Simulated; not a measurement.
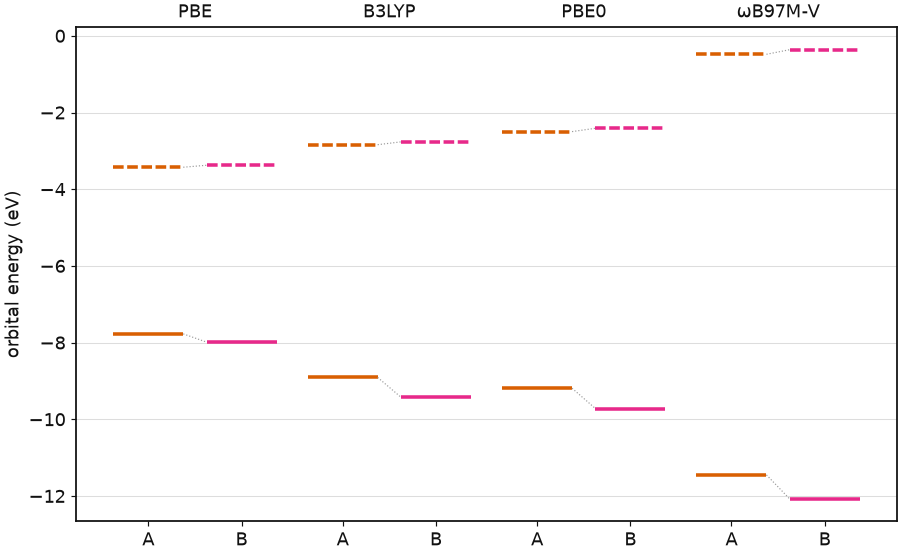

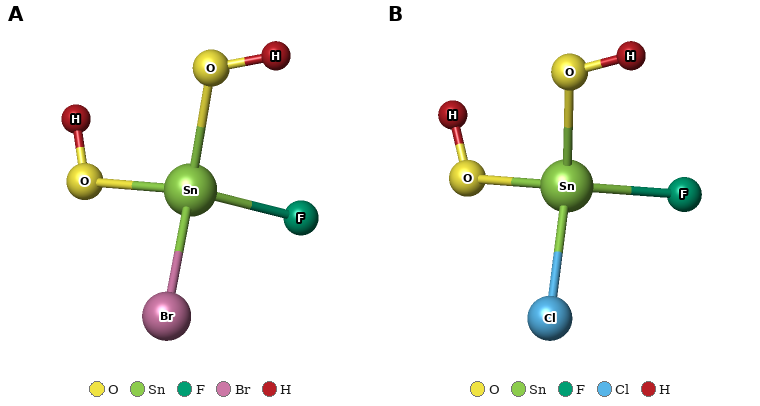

One change: A, SnH₂O₂BrF (SMILES [OH][Sn]([OH])([F])[Br]), becomes B, SnH₂O₂ClF (SMILES [OH][Sn]([OH])([F])[Cl]). Br on Sn is replaced by Cl. HOMO (solid) and LUMO (dashed) computed in def2-TZVPP at PBE0-D4/def2-TZVP geometries, both minima by their frequencies, gas phase.

Q: What does the change do to HOMO and LUMO?

A: PBE: the HOMO falls by 0.21 eV, the LUMO rises by 0.05 eV, and the separation goes from 4.35 to 4.61 eV. B3LYP: the HOMO falls by 0.52 eV, the LUMO rises by 0.07 eV, and the separation goes from 6.07 to 6.66 eV. PBE0: the HOMO falls by 0.53 eV, the LUMO rises by 0.09 eV, and the separation goes from 6.69 to 7.31 eV. ωB97M-V: the HOMO falls by 0.63 eV, the LUMO rises by 0.12 eV, and the separation goes from 10.97 to 11.72 eV.

Q: Do the functionals agree on the effect?

A: They agree on the direction for both levels; the HOMO shift lies between −0.63 and −0.21 eV and the LUMO shift between 0.05 and 0.12 eV, while the separations themselves differ by up to 7.1 eV between functionals.

Caveats: core potentials past krypton; spin-orbit coupling is left out, and with Sn it can shift these values.
